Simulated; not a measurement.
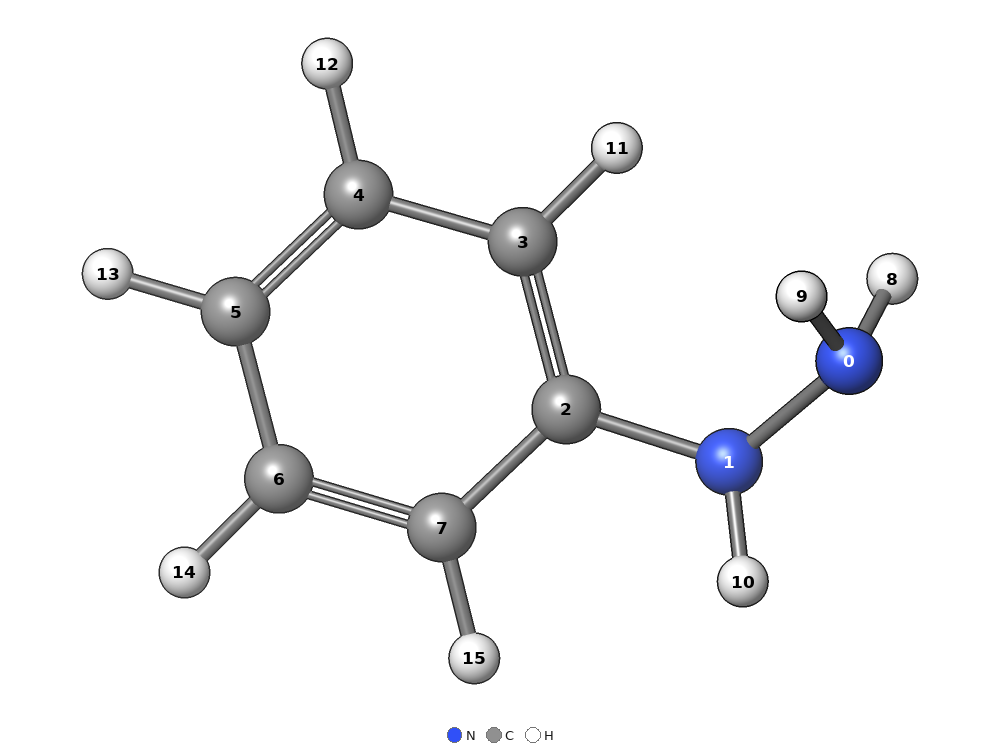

Starting geometry of the run. Atoms are numbered from 0, in the order of the input.

Input file:

```yaml
crystal:
  periodic: [false, false, false]
  atoms:
    - {symbol: N, position_ang: [2.465600, -0.842689, 1.116665]}
    - {symbol: N, position_ang: [1.091389, -0.993963, 1.263155]}
    - {symbol: C, position_ang: [0.196631, -0.339450, 0.432973]}
    - {symbol: C, position_ang: [0.570715, 0.153787, -0.817069]}
    - {symbol: C, position_ang: [-0.368479, 0.766695, -1.634010]}
    - {symbol: C, position_ang: [-1.685824, 0.902231, -1.230707]}
    - {symbol: C, position_ang: [-2.059133, 0.411445, 0.015354]}
    - {symbol: C, position_ang: [-1.135217, -0.199964, 0.838835]}
    - {symbol: H, position_ang: [2.798129, -1.447025, 0.375663]}
    - {symbol: H, position_ang: [2.705691, 0.117018, 0.879991]}
    - {symbol: H, position_ang: [0.820649, -1.033859, 2.232001]}
    - {symbol: H, position_ang: [1.593329, 0.050605, -1.158269]}
    - {symbol: H, position_ang: [-0.057597, 1.141981, -2.602808]}
    - {symbol: H, position_ang: [-2.412963, 1.382861, -1.873425]}
    - {symbol: H, position_ang: [-3.085233, 0.510288, 0.351861]}
    - {symbol: H, position_ang: [-1.437686, -0.579980, 1.809790]}
basis:
  gaussian: {orbitals: "6-31G*"}
hamiltonian: {xc: {name: PBE}}
correlation: {method: rpa}
md: {timestep: 0.5 fs, n_steps: 50, ensemble: nvt_langevin, temperature: 700, initial_velocities: maxwell_boltzmann, friction: 0.01, seed: 217}
```

It was started with:

```sh
dft run in.yaml --threads 2 --pin off --events-out ev --progress --plain --max-ram 32768MiB --backend cpu
```

What the program printed:

```
Error: forces are implemented only for Hartree–Fock and Kohn–Sham states of molecules, for MP2, coupled cluster and FCI on these and for active spaces without a correction or with SC-NEVPT2: ask for no forces
```

The input was rejected before any iteration.

The run behind this (16 atoms in its input) lasted 0.05 s of wall time on 4 threads of Arm Neoverse V1. The host was shared, and the program was a development build.
